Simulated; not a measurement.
# Mo/MgO/TiC: current against voltage, part 2 of 5

Wanted: I(V) for Mo/MgO/TiC. The lower electrode is Mo bcc(001), the upper one TiC rock salt(001); the barrier is MgO rock salt(001) (non-polar). In the first transport cell, after relaxation, the nearest pair of electrode and barrier is Mo–O at 2.23 Å, along the normal, at the lower face and C–Mg at 2.26 Å, along the normal, at the upper one. All share a net of side 3.005 Å, which strains the lower electrode by -4.6 %, the upper one by -1.8 % and the barrier by +0.0 %, against typed lattice constants near PBE's. The first steps treat the bulk electrodes alone.

PBE DFT, plane waves, PAW files (the session's first sound run).

So far: Set-up; Layer spacing of the electrode, 2 atoms, electrode Mo bcc(001).

### 3. The strained electrode, 4 atoms, electrode TiC rock salt(001)

System of this step: TiC. It takes space group I4/mmm (No. 139, tetragonal). The conventional cell has a = 3.005 Å, b = 3.005 Å, c = 4.386 Å, α = 90.00°, β = 90.00°, γ = 90.00°. Nearest to C lie 6 Ti at 2.12 to 2.19 Å. Ti has 6 C at 2.12 to 2.19 Å nearest. Farther neighbours are not listed.

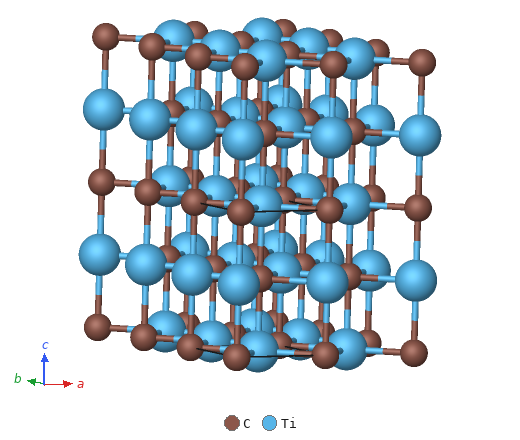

The cell of this step (carbon brown, titanium blue). 2×3×2 cells are drawn. Some periodic images of atoms are drawn too.

The electrode is held to the junction's net and relaxed along the normal; its spacing is used for the ideal lead layers.

input.yaml reads:

```yaml
crystal:
  lattice:
    - [3.005, 0.0, 0.0]
    - [0.0, 3.005, 0.0]
    - [0.0, 0.0, 4.3862017715]
  atoms:
    - { symbol: C, position: [0.0, 0.0, 0.0] }
    - { symbol: Ti, position: [0.5, 0.5, 0.0] }
    - { symbol: C, position: [0.5, 0.5, 0.5] }
    - { symbol: Ti, position: [0.0, 0.0, 0.5] }
kpoints:
  mp_grid: { grid: [12, 12, 7] }
scf:
  occupations: { method: fermi_dirac, width: 0.1 }
  max_iter: 150
hamiltonian:
  xc: pbe
relax:
  f_tol: 0.01
  max_steps: 40
  cell: { fix: [a, b, angles] }
```

Launch:

```
$ dft run input.yaml --threads 8 --pin off --max-ram 20480MiB --backend cpu --events-out ev --progress --plain --runs-dir out
```

Numbers of over 12 decimals in the logs are rounded to 6 here.

Log:

```text
[...]
Crystal: 4 atoms, lattice volume = 39.608 Å³
Basis set: ecut = 420 eV, 767 PW (Γ), exchange–correlation on 48×48×60 points (8 copies of the dense FFT grid, shifted against one another)
Bands: 20, of which v1, the nominal top of the filled ones, is band 16 counted from 1 (15 counted from 0)
Symmetry: 32 space group operations
[...]
k-points: 112 of 1008
[...]
SCF iter   1: F=—  HF=-5504.497871 eV  |F-HF|=—  |Δ(HF+E_count)|=         —  Δρ=3.89e-3  dr2=4.56e-3  ethr=1.77e-3  ⟨swp⟩=4.6  Hψ=8518  notcnv=0
[...]
SCF iter   6: F=-5504.497048 eV  HF=-5504.497048 eV  |F-HF|=7.92e-10  |Δ(HF+E_count)|=   2.91e-8  Δρ=2.15e-6  dr2=6.54e-10  ethr=1.40e-10  ⟨swp⟩=2.0  Hψ=6978  notcnv=0
SCF 1 converged in 6 iterations: F = -5504.497048 eV  dr2 = 6.54e-10
[...]
relax step   1: F+E_penalty+E_count = -5504.49704755 eV  Δ(F+E_penalty+E_count) = +0.000e0 eV  max|allowed force component| = 4.970e-29 eV/Å  Δτ_max = 0.0000 Å  P = +7.532 GPa  Ω = 39.608 Å³  fix = [a, b, alpha, beta, gamma]  reactions: a +11.993, b +11.993 GPa  (6 SCF iters, dr2 threshold 1.00e-7 eV, accepted)
Crystal: 4 atoms, lattice volume = 39.537 Å³
[...]
SCF iter   6: F=-5504.497593 eV  HF=-5504.497593 eV  |F-HF|=1.82e-11  |Δ(HF+E_count)|=  5.37e-10  Δρ=3.91e-7  dr2=3.03e-11  ethr=1.06e-11  ⟨swp⟩=1.1  Hψ=6025  notcnv=0
SCF 2 converged in 6 iterations: F = -5504.497593 eV  dr2 = 3.03e-11
relax step   2: F+E_penalty+E_count = -5504.49759301 eV  Δ(F+E_penalty+E_count) = -5.455e-4 eV  max|allowed force component| = 2.342e-29 eV/Å  Δτ_max = 0.0000 Å  P = +7.981 GPa  Ω = 39.537 Å³  energy of the carried Pulay correction = +1.217e-4 eV  fix = [a, b, alpha, beta, gamma]  reactions: a +12.235, b +12.235 GPa  (6 SCF iters, dr2 threshold 4.00e-7 eV, accepted)
Crystal: 4 atoms, lattice volume = 39.494 Å³
[...]
SCF iter   6: F=-5504.497737 eV  HF=-5504.497737 eV  |F-HF|=9.09e-12  |Δ(HF+E_count)|=  2.06e-10  Δρ=2.40e-7  dr2=1.13e-11  ethr=3.97e-12  ⟨swp⟩=1.0  Hψ=6016  notcnv=0
SCF 3 converged in 6 iterations: F = -5504.497737 eV  dr2 = 1.13e-11
relax step   3: F+E_penalty+E_count = -5504.49773692 eV  Δ(F+E_penalty+E_count) = -1.439e-4 eV  max|allowed force component| = 4.260e-29 eV/Å  Δτ_max = 0.0000 Å  P = +8.258 GPa  Ω = 39.494 Å³  energy of the carried Pulay correction = +1.959e-4 eV  fix = [a, b, alpha, beta, gamma]  reactions: a +12.383, b +12.383 GPa  (6 SCF iters, dr2 threshold 4.00e-7 eV, accepted)
[...]
SCF iter   9: F=-5504.497526 eV  HF=-5504.497526 eV  |F-HF|=9.09e-13  |Δ(HF+E_count)|=  9.09e-13  Δρ=1.60e-9  dr2=2.16e-16  ethr=1.00e-12  ⟨swp⟩=1.2  Hψ=4972  notcnv=0
SCF 4 converged in 9 iterations: F = -5504.497526 eV  dr2 = 2.16e-16
relax step   4: F+E_penalty+E_count = -5504.49752632 eV  Δ(F+E_penalty+E_count) = +2.106e-4 eV  max|allowed force component| = 1.533e-29 eV/Å  Δτ_max = 0.0000 Å  P = +8.252 GPa  Ω = 39.494 Å³  fix = [a, b, alpha, beta, gamma]  reactions: a +12.379, b +12.379 GPa  stress off target by 1.14e-3 GPa on what of the cell is left free  SCF on the basis re-selected at this cell (its energy is not comparable with the rows above)  (9 SCF iters)
basis re-selected at this cell: Δ(F+E_penalty+E_count) = +2.106e-4 eV, ΔP = -0.006 GPa vs the last step (what re-selecting the basis moved, of the pressure what is left beyond the Pulay correction that the steps carried, after the strain that the cell walked since its last selection, with what the two solves' SCF thresholds leave and, on support functions, any second-order correction that the steps lacked; it is no m [...]
SCF converged after 9 iterations
Free energy (F): -5504.497526 eV
[...]
Internal energy: -5504.479757 eV  (E = F + TS)
E sigma→0 (E₀):  -5504.488642 eV
Entropy (-TS):   -0.017769 eV (-4.442 meV/atom)
Fermi energy:    15.201183 eV
[...]
--- Stress (GPa, compression-positive) ---
       12.378705       0.000000      -0.000000
        0.000000      12.378705      -0.000000
       -0.000000      -0.000000      -0.001140
  P = ⅓ Tr σ = 8.2521 GPa (82.521 kbar)
--- Relaxed structure (3 steps of the walk, 3 accepted, 1 SCFs on fresh bases) ---
[...]
cell:  # Å, volume = 39.4937 Å³
    - [3.005, 0, 0]
    - [0, 3.005, 0]
    - [0, 0, 4.373603]
  atoms:
    - { symbol: C, position: [0, 0, 0] }
    - { symbol: Ti, position: [0.500000, 0.500000, 0] }
    - { symbol: C, position: [0.500000, 0.500000, 0.5] }
    - { symbol: Ti, position: [0, 0, 0.5] }
```

Run time: 3.5 s. Hardware: 8 threads of Arm Neoverse V2, shared host; peak memory 0.58 GiB.

Step by step:

| step | energy less that of the first step (eV) | largest force component (eV/Å) | pressure (GPa) | volume (Å³) |
| --- | --- | --- | --- | --- |
| 1 | 0.0000 | 0.0000 | 7.53 | 39.61 |
| 2 | -0.0005 | 0.0000 | 7.98 | 39.54 |
| 3 | -0.0007 | 0.0000 | 8.26 | 39.49 |
| 4* | -0.0005 | 0.0000 | 8.25 | 39.49 |

Relaxation steps marked * repeat the geometry before them on a plane-wave basis chosen anew for their cell, so energy and pressure can jump there.

Forces are held to the 32 operations that the run works with; a distortion that breaks them can't arise in this run.

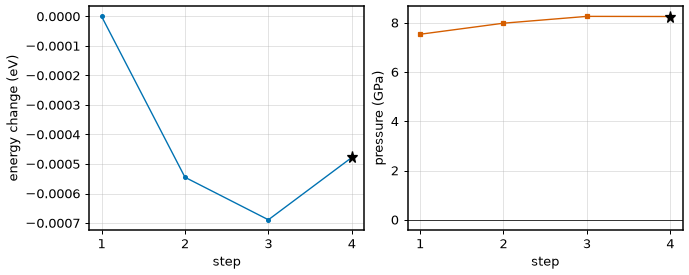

Energy and pressure along the relaxation. Stars mark steps on a basis chosen anew.

| conventional cell, symmetrised | before | after | change |
| --- | --- | --- | --- |
| a (Å) | 3.005 | 3.005 | +0.0 % |
| b (Å) | 3.005 | 3.005 | +0.0 % |
| c (Å) | 4.386 | 4.374 | -0.3 % |
| volume (Å³/atom) | 9.90 | 9.87 | -0.3 % |

The relaxed structure:

```xyz
4
Lattice="3.0050 0.0000 0.0000 0.0000 3.0050 0.0000 0.0000 0.0000 4.3736" Properties=species:S:1:pos:R:3 pbc="T T T"
C     0.0000    0.0000    0.0000
Ti    1.5025    1.5025    0.0000
C     1.5025    1.5025    2.1868
Ti    0.0000    0.0000    2.1868
```

Numbers from this step:

- free energy: -5504.4975 eV
- Fermi energy: 15.20 eV
- pressure: 8.252 GPa

### 4. Relaxing the interfaces

System of this step: Mo/MgO/TiC. The cell holds 20 atoms: 4 Mo, 4 O, 4 Mg, 4 C and 4 Ti. Its edges and angles: a = 3.005 Å, b = 3.005 Å, c = 38.392 Å, α = 90.0°, β = 90.0°, γ = 90.0°. Vacuum lies along c.

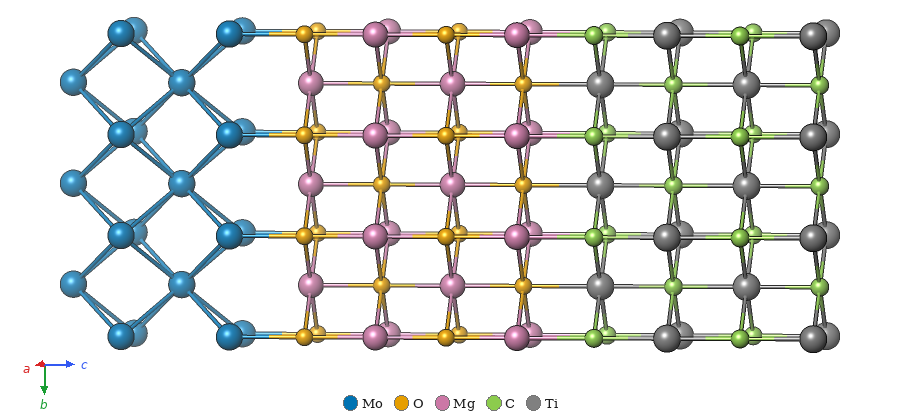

The cell of this step (molybdenum blue, oxygen orange, magnesium pink, carbon green, titanium grey). 1×3×1 cells are drawn. Some periodic images of atoms are drawn too.

The starting distances are typed guesses, too rough for a quantity that is exponential in distance. A short slab in vacuum serves: only the barrier and the layers next to it are taken over, and later cells can add or drop layers in the barrier's middle. The dipole correction removes the field that unlike faces would set up across the vacuum.

input.yaml reads:

```yaml
crystal:
  lattice:
    - [3.005, 0.0, 0.0]
    - [0.0, 3.005, 0.0]
    - [0.0, 0.0, 38.3918553146]
  atoms:
    - { symbol: Mo, position: [0.5, 0.5, 0.2083775305] }
    - { symbol: Mo, position: [0.0, 0.0, 0.2507237517] }
    - { symbol: Mo, position: [0.5, 0.5, 0.293069973] }
    - { symbol: Mo, position: [0.0, 0.0, 0.3354161943] }
    - { symbol: O, position: [0.0, 0.0, 0.3940223747] }
    - { symbol: Mg, position: [0.5, 0.5, 0.3940223747] }
    - { symbol: O, position: [0.5, 0.5, 0.449375284] }
    - { symbol: Mg, position: [0.0, 0.0, 0.449375284] }
    - { symbol: O, position: [0.0, 0.0, 0.5047281933] }
    - { symbol: Mg, position: [0.5, 0.5, 0.5047281933] }
    - { symbol: O, position: [0.5, 0.5, 0.5600811026] }
    - { symbol: Mg, position: [0.0, 0.0, 0.5600811026] }
    - { symbol: C, position: [0.0, 0.0, 0.6202501146] }
    - { symbol: Ti, position: [0.5, 0.5, 0.6202501146] }
    - { symbol: C, position: [0.5, 0.5, 0.6773742329] }
    - { symbol: Ti, position: [0.0, 0.0, 0.6773742329] }
    - { symbol: C, position: [0.0, 0.0, 0.7344983512] }
    - { symbol: Ti, position: [0.5, 0.5, 0.7344983512] }
    - { symbol: C, position: [0.5, 0.5, 0.7916224695] }
    - { symbol: Ti, position: [0.0, 0.0, 0.7916224695] }
kpoints:
  mp_grid: { grid: [8, 8, 1] }
scf:
  occupations: { method: fermi_dirac, width: 0.1 }
  max_iter: 150
hamiltonian:
  xc: pbe
efield:
  axis: 3
  dipole_correction: true
relax:
  f_tol: 0.04
  max_steps: 60
output:
  forces: true
```

Log:

```text
[...]
Crystal: 20 atoms, lattice volume = 346.679 Å³
Basis set: ecut = 420 eV, 6625 PW (Γ), exchange–correlation on 48×48×540 points (8 copies of the dense FFT grid, shifted against one another)
Bands: 112, of which v1, the nominal top of the filled ones, is band 92 counted from 1 (91 counted from 0)
Symmetry: 8 space group operations
[...]
k-points: 15 of 64
[...]
SCF iter   1: F=—  HF=-40804.649915 eV  |F-HF|=—  |Δ(HF+E_count)|=         —  Δρ=8.89e-3  dr2=8.66e0  ethr=1.77e-3  p=0.015 e·Å  D=8.06e-3 V/Å  ΔV_dip=-0.31 eV  dr2_dipole=8.56e0  V_vac-E_F(+/−)=4.02/4.32 eV  ⟨swp⟩=7.5  Hψ=7513  notcnv=0
efield: sawtooth ramp at fractional position 0.9500 (placed from the atoms, in the widest stretch of the axis that holds none; the zero of the levels goes with the place), width 0.1000; the density the first Hamiltonian is built on has a dipole p = 0.015 e·Å; the dipole correction subtracts the counter field D = 8.06e-3 V/Å, which shifts the + side's vacuum level by -0.31 eV against the − side's; the planar-averaged density in the ramp window peaks in size at 6.8e-5 e/Å³
[...]
SCF iter   2: F=—  HF=-40804.545757 eV  |F-HF|=—  |Δ(HF+E_count)|=   1.04e-1  Δρ=4.07e-3  dr2=1.86e-1  ethr=1.77e-3  p=-0.000 e·Å  D=-1.81e-4 V/Å  ΔV_dip=0.01 eV  dr2_dipole=8.57e-3  V_vac-E_F(+/−)=3.95/3.95 eV  ⟨swp⟩=2.0  Hψ=2142  notcnv=0  defer=9
[...]
SCF iter   7: F=-40804.539227 eV  HF=-40804.539226 eV  |F-HF|=1.10e-6  |Δ(HF+E_count)|=   1.14e-5  Δρ=4.21e-5  dr2=8.94e-6  ethr=2.17e-8  p=-0.001 e·Å  D=-2.95e-4 V/Å  ΔV_dip=0.01 eV  dr2_dipole=2.99e-7  V_vac-E_F(+/−)=3.98/3.97 eV  ⟨swp⟩=5.0  Hψ=5781  notcnv=0
WARN: efield: at this solve's end the planar-averaged density reaches 1.44e-5 e/Å³ inside the ramp window [0.9240, 0.0760] (bound 1e-5 e/Å³); the window's nearer edge stands 5.08 Å from this solve's nearest atom along the axis. Its work functions, free energy, forces, stress, dipole, levels and responses can be off, and this figure does not tell by how much. A short vacuum, a low `basis.ecutwfc` or `basis.ecutrho_ratio` and negative occupations (`scf.occupations.method`) can put density there. See the manual's quickstart, § The vacuum guard
SCF 1 converged in 7 iterations: F = -40804.539227 eV  dr2 = 8.94e-6
[...]
relax step   1: F+E_penalty+E_count = -40804.53922741 eV  Δ(F+E_penalty+E_count) = +0.000e0 eV  max|allowed force component| = 1.444e0 eV/Å  Δτ_max = 0.0000 Å  (7 SCF iters, dr2 threshold 4.00e-5 eV, accepted)
[...]
SCF iter   1: F=—  HF=-40804.824254 eV  |F-HF|=—  |Δ(HF+E_count)|=         —  Δρ=1.24e-2  dr2=3.32e0  ethr=1.83e-3  p=-0.001 e·Å  D=-2.95e-4 V/Å  ΔV_dip=0.01 eV  dr2_dipole=9.76e-2  V_vac-E_F(+/−)=4.09/4.08 eV  ⟨swp⟩=1.1  Hψ=5531  notcnv=0  defer=10
efield: sawtooth ramp at fractional position 0.9500 (handed on by an earlier solve), width 0.1000; the density the first Hamiltonian is built on has a dipole p = -0.001 e·Å; the dipole correction subtracts the counter field D = -2.95e-4 V/Å, which shifts the + side's vacuum level by +0.01 eV against the − side's; the planar-averaged density in the ramp window peaks in size at 1.2e-5 e/Å³
[...]
SCF iter   2: F=—  HF=-40804.782925 eV  |F-HF|=—  |Δ(HF+E_count)|=   4.13e-2  Δρ=7.56e-3  dr2=6.18e-1  ethr=1.81e-3  p=-0.032 e·Å  D=-1.65e-2 V/Å  ΔV_dip=0.63 eV  dr2_dipole=3.16e-2  V_vac-E_F(+/−)=4.34/3.71 eV  ⟨swp⟩=2.1  Hψ=2103  notcnv=0  defer=10
[...]
SCF iter   7: F=-40804.728808 eV  HF=-40804.728822 eV  |F-HF|=1.34e-5  |Δ(HF+E_count)|=   3.95e-5  Δρ=8.95e-5  dr2=2.82e-5  ethr=5.43e-8  p=-0.025 e·Å  D=-1.33e-2 V/Å  ΔV_dip=0.51 eV  dr2_dipole=6.46e-7  V_vac-E_F(+/−)=4.38/3.87 eV  ⟨swp⟩=3.0  Hψ=6771  notcnv=0
SCF 2 converged in 7 iterations: F = -40804.728808 eV  dr2 = 2.82e-5
[...]
relax step   2: F+E_penalty+E_count = -40804.72880835 eV  Δ(F+E_penalty+E_count) = -1.896e-1 eV  max|allowed force component| = 5.842e-1 eV/Å  Δτ_max = 0.1924 Å  (7 SCF iters, dr2 threshold 1.00e-4 eV, accepted)
SCF iter   1: F=—  HF=-40804.776484 eV  |F-HF|=—  |Δ(HF+E_count)|=         —  Δρ=5.32e-3  dr2=4.00e-1  ethr=2.39e-3  p=-0.025 e·Å  D=-1.33e-2 V/Å  ΔV_dip=0.51 eV  dr2_dipole=2.72e-4  V_vac-E_F(+/−)=4.38/3.87 eV  ⟨swp⟩=3.9  Hψ=2794  notcnv=0  defer=26
[...]
SCF iter   6: F=-40804.756119 eV  HF=-40804.756120 eV  |F-HF|=7.94e-7  |Δ(HF+E_count)|=   9.97e-6  Δρ=3.92e-5  dr2=8.09e-6  ethr=1.16e-8  p=-0.024 e·Å  D=-1.28e-2 V/Å  ΔV_dip=0.49 eV  dr2_dipole=5.07e-7  V_vac-E_F(+/−)=4.39/3.90 eV  ⟨swp⟩=3.4  Hψ=6540  notcnv=0
[...]
SCF 3 converged in 6 iterations: F = -40804.756119 eV  dr2 = 8.09e-6
relax step   3: F+E_penalty+E_count = -40804.75611873 eV  Δ(F+E_penalty+E_count) = -2.731e-2 eV  max|allowed force component| = 2.112e-1 eV/Å  Δτ_max = 0.0713 Å  (6 SCF iters, dr2 threshold 2.13e-5 eV, accepted)
[...]
relax step   4: F+E_penalty+E_count = -40804.76562761 eV  Δ(F+E_penalty+E_count) = -9.509e-3 eV  max|allowed force component| = 1.187e-1 eV/Å  Δτ_max = 0.0262 Å  (6 SCF iters, dr2 threshold 5.82e-6 eV, accepted)
[...]
relax step   5: F+E_penalty+E_count = -40804.76973993 eV  Δ(F+E_penalty+E_count) = -4.112e-3 eV  max|allowed force component| = 1.140e-1 eV/Å  Δτ_max = 0.0244 Å  (6 SCF iters, dr2 threshold 1.84e-6 eV, accepted)
[...]
relax step   6: F+E_penalty+E_count = -40804.77157151 eV  Δ(F+E_penalty+E_count) = -1.832e-3 eV  max|allowed force component| = 5.592e-2 eV/Å  Δτ_max = 0.0186 Å  (6 SCF iters, dr2 threshold 4.11e-6 eV, accepted)
SCF iter   1: F=—  HF=-40804.772313 eV  |F-HF|=—  |Δ(HF+E_count)|=         —  Δρ=3.33e-4  dr2=1.26e-3  ethr=4.15e-5  p=-0.025 e·Å  D=-1.31e-2 V/Å  ΔV_dip=0.50 eV  dr2_dipole=3.47e-5  V_vac-E_F(+/−)=4.40/3.90 eV  ⟨swp⟩=2.0  Hψ=2309  notcnv=0  defer=34
[...]
SCF iter   7: F=-40804.771960 eV  HF=-40804.771960 eV  |F-HF|=3.06e-10  |Δ(HF+E_count)|=   1.48e-9  Δρ=2.49e-6  dr2=2.34e-8  ethr=5.43e-11  p=-0.025 e·Å  D=-1.31e-2 V/Å  ΔV_dip=0.50 eV  dr2_dipole=4.94e-10  V_vac-E_F(+/−)=4.40/3.90 eV  ⟨swp⟩=5.0  Hψ=5719  notcnv=0
SCF 7 converged in 7 iterations: F = -40804.771960 eV  dr2 = 2.34e-8
relax step   7: F+E_penalty+E_count = -40804.77195990 eV  Δ(F+E_penalty+E_count) = -3.884e-4 eV  max|allowed force component| = 1.790e-2 eV/Å  Δτ_max = 0.0051 Å  (7 SCF iters, accepted)
SCF converged after 7 iterations
Free energy (F): -40804.771960 eV
[...]
Internal energy: -40804.573297 eV  (E = F + TS)
E sigma→0 (E₀):  -40804.672628 eV
Entropy (-TS):   -0.198663 eV (-9.933 meV/atom)
Fermi energy:    8.076393 eV
Dipole field:    D = -0.013109 V/Å  (p = -0.025116 e·Å, saw-weighted, corrected)
Work function:   Φ+ = 4.4012 eV   Φ− = 3.8977 eV
Levels:          The Fermi level and band energies are counted from a zero that moves with the ramp; work functions are not
[...]
--- Forces (eV/Å), atoms counted from 1 ---
  atom   1  Mo    -0.00000000     0.00000000     0.00115844
  atom   2  Mo     0.00000000     0.00000000    -0.00163513
  atom   3  Mo     0.00000000     0.00000000     0.00328142
  atom   4  Mo    -0.00000000     0.00000000    -0.00419801
  atom   5  O     -0.00000000     0.00000000    -0.00115973
  atom   6  Mg     0.00000000     0.00000000    -0.00202202
  atom   7  O      0.00000000     0.00000000     0.00701477
  atom   8  Mg    -0.00000000     0.00000000    -0.00058291
  atom   9  O     -0.00000000     0.00000000     0.00109600
  atom  10  Mg    -0.00000000     0.00000000    -0.01790910
  atom  11  O      0.00000000     0.00000000     0.00146820
  atom  12  Mg     0.00000000     0.00000000     0.01349579
  atom  13  C     -0.00000000     0.00000000     0.00670284
  atom  14  Ti    -0.00000000     0.00000000    -0.00673860
  atom  15  C      0.00000000     0.00000000    -0.00276032
  atom  16  Ti    -0.00000000     0.00000000     0.00091954
  atom  17  C      0.00000000     0.00000000     0.00030730
  atom  18  Ti    -0.00000000     0.00000000     0.00059026
  atom  19  C      0.00000000     0.00000000     0.00009191
  atom  20  Ti     0.00000000     0.00000000     0.00072115
  max |Σ_I F_I| component: 1.58e-4 eV/Å
--- Relaxed structure (7 steps of the walk, 7 accepted, 0 SCFs on fresh bases) ---
  F+E_penalty+E_count = -40804.77195990 eV   max|allowed force component| = 1.790e-2 eV/Å
  atoms:
    - { symbol: Mo, position: [0.5, 0.5, 0.211679] }
    - { symbol: Mo, position: [0, 0.0, 0.250788] }
    - { symbol: Mo, position: [0.5, 0.5, 0.295142] }
    - { symbol: Mo, position: [0, 0.0, 0.335085] }
    - { symbol: O, position: [0, 0.0, 0.393249] }
    - { symbol: Mg, position: [0.5, 0.5, 0.393106] }
    - { symbol: O, position: [0.5, 0.5, 0.447909] }
    - { symbol: Mg, position: [0, 0.0, 0.449689] }
    - { symbol: O, position: [0, 0.0, 0.503761] }
    - { symbol: Mg, position: [0.5, 0.5, 0.505252] }
    - { symbol: O, position: [0.5, 0.5, 0.559359] }
    - { symbol: Mg, position: [0, 0.0, 0.561061] }
    - { symbol: C, position: [0, 0.0, 0.619906] }
    - { symbol: Ti, position: [0.5, 0.5, 0.621265] }
    - { symbol: C, position: [0.5, 0.5, 0.677198] }
    - { symbol: Ti, position: [0, 0.0, 0.677390] }
    - { symbol: C, position: [0, 0.0, 0.734386] }
    - { symbol: Ti, position: [0.5, 0.5, 0.733593] }
    - { symbol: C, position: [0.5, 0.5, 0.792493] }
    - { symbol: Ti, position: [0, 0.0, 0.789181] }
```

The job ended after 58 s (8 threads; peak memory 2 GiB).

This run has no spin polarisation, although Mo and Ti can carry a moment.

(Part 2 of 5 ends here.)

[Logs are printed without paths, hosts, clocks, repeated set-up lines and the standing remarks that a program may print on its own settings, such as how far it seeks lower states.]

[Hosts, paths, dates, database ids (printed as entryN), source tags and the programs' standing remarks are cut or masked in the printed files.]
